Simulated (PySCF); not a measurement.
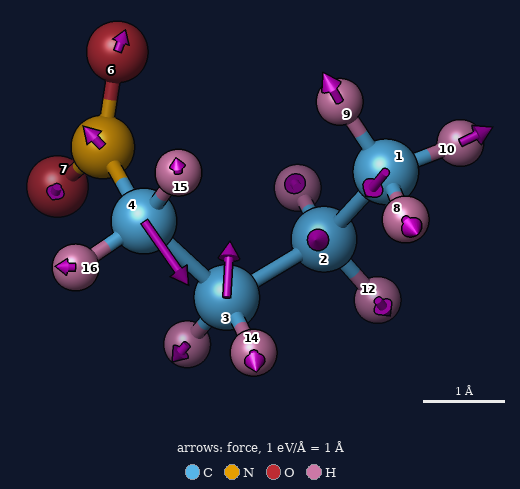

Starting geometry of C4H9NO2 with the computed forces as purple arrows. The picture is a ball-and-stick view, seen face on.

The start comes from GFN2-xTB.

The calculation used PBE0-D3(BJ)/def2-SVP geometry optimisation, gas phase (PySCF 2.14.0, density-fitted response routines). 

Q: What follows when this structure is relaxed?

A: It isn't relaxed: the largest force vector, on a C atom, is 0.99 eV/Å. The final displacements have little in common with the starting forces (cosine between the two patterns 0.16). The largest move after the best rigid fit is that of an O atom, 0.10 Å. Largest moves by element: O 0.10 Å, H 0.09 Å, N 0.05 Å, C 0.04 Å. Some distances before and after: C–N 1.474 → 1.496 Å, C–C 1.529 → 1.519 Å, C–H 1.092 → 1.102 Å. Over 6 geometry steps the energy falls by 0.043 eV. The run took 51 s on 1 thread of Intel(R) Xeon(R) Platinum 8488C, with other jobs on the host.
